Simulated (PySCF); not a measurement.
**Atomic calculation, with input and output: Ni³⁺**

System: Ni³⁺, configuration 1s2 2s2 2p6 3s2 3p6 3d7, multiplicity 4.
Method: unrestricted r2SCANh, aug-cc-pVTZ plus 1 even-tempered diffuse shell per l, non-relativistic, point nucleus (PySCF).

## Input file
```python
from pyscf import gto, scf, dft, mp, cc
import basis_set_exchange as bse
mol = gto.M(atom="Ni 0 0 0", charge=3, spin=3, symmetry="D2h",
            basis=gto.basis.parse(bse.get_basis("aug-cc-pVTZ", elements=["Ni"], fmt="nwchem", augment_diffuse=1)))
mf = dft.UKS(mol, xc="HYB_MGGA_XC_R2SCANH")
mf.irrep_nelec = {'Ag': (5, 4), 'B1g': (1, 1), 'B2g': (1, 0), 'B3g': (1, 0), 'B1u': (2, 2), 'B2u': (2, 2), 'B3u': (2, 2)}
mf.kernel()
```

The script is an equivalent of what the driver set up; the driver started from orbitals of its own, so the log can be shorter than this script's would be, and it computed the properties (radii, ⟨L²⟩, response) afterwards. It held the occupations shell by shell, which the script's counts by irreducible representation don't always enforce.

Hardware: 1 CPU thread, shared host.

## The program's output (extracts)
```
damping factor = 0
level_shift factor = 0
DIIS = <class 'pyscf.scf.diis.CDIIS'>
diis_start_cycle = 1
diis_space = 10
diis_damp = 0
SCF conv_tol = 1e-09
SCF conv_tol_grad = None
number electrons alpha = 14  beta = 11
XC functionals = HYB_MGGA_XC_R2SCANH
    M. Bursch, H. Neugebauer, S. Ehlert, and S. Grimme.,  J. Chem. Phys. 156, 134105 (2022)
cycle= 1 E= -1506.01551177068  delta_E= -0.007  |g|= 0.0265  |ddm|= 0.388
cycle= 2 E= -1506.01552010079  delta_E= -8.33e-06  |g|= 0.0263  |ddm|= 0.0379
cycle= 3 E= -1506.01560700014  delta_E= -8.69e-05  |g|= 0.00148  |ddm|= 0.0225
cycle= 4 E= -1506.01560734181  delta_E= -3.42e-07  |g|= 9.58e-05  |ddm|= 0.00153
cycle= 5 E= -1506.01560734446  delta_E= -2.65e-09  |g|= 1.44e-05  |ddm|= 0.000147
cycle= 6 E= -1506.0156073445  delta_E= -3.23e-11  |g|= 1.28e-07  |ddm|= 1.13e-05
converged SCF energy = -1506.0156073445  <S^2> = 3.7515976  2S+1 = 4.0007987
```

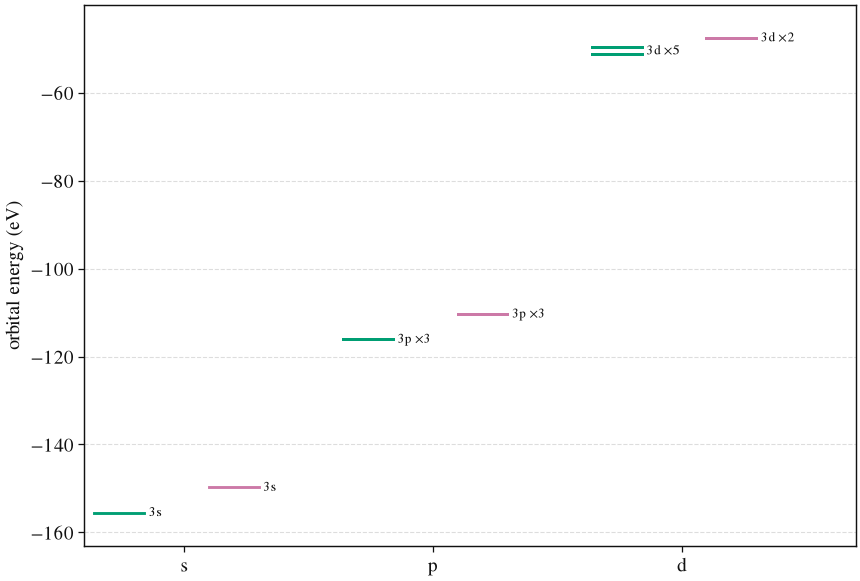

**Figure 1.** Orbital energies of the mean field, from the top down to −155.5 eV, by angular momentum, α spin at the left of each column and β at the right; ×n counts the orbitals under one label. The highest filled orbital is 3d β at −47.6 eV, the lowest empty one d β at −41.8 eV.

## Key numbers

| quantity | value |
| --- | --- |
| outcome | converged |
| total energy | −1506.0156 hartree |
| kinetic energy | 1504.4029 hartree |
| ⟨S²⟩ | 3.752 |
| ⟨L²⟩ | 12.01 |
| SCF iterations | 6 |
| CPU time | 8.4 s (integrals apart) |
